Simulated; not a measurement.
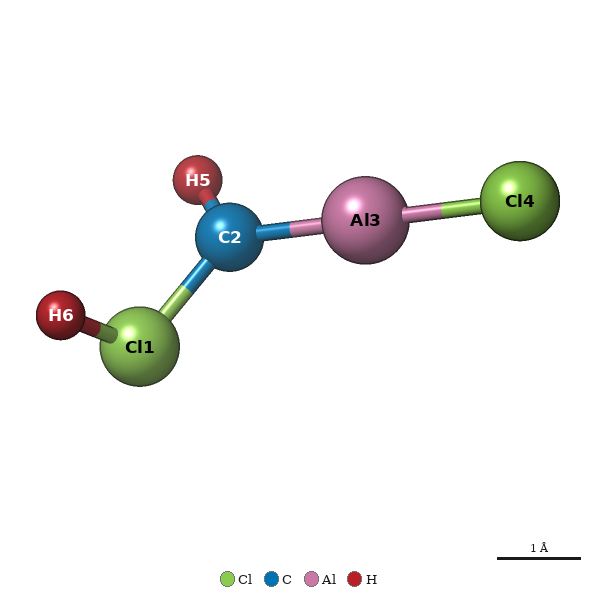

Numbered structure. The species has charge +1 and is a spin singlet. Computed geometry: PBE-D4/def2-SVP optimisation. No frequency run is at hand to confirm it as a minimum.

Estimate the angles C2–Cl1–H6, Cl1–C2–Al3, Cl1–C2–H5, Al3–C2–H5, C2–Al3–Cl4.

```json
{"angle": "C2–Cl1–H6", "degrees": "109.4"}
{"angle": "Cl1–C2–Al3", "degrees": "125.3"}
{"angle": "Cl1–C2–H5", "degrees": "111.6"}
{"angle": "Al3–C2–H5", "degrees": "123.0"}
{"angle": "C2–Al3–Cl4", "degrees": "177.7"}
```

Cost: the calculation behind this (6 atoms in its input) took 26 s of wall time on 2 threads of Arm Neoverse V1. The host was shared, and the program was a development build.
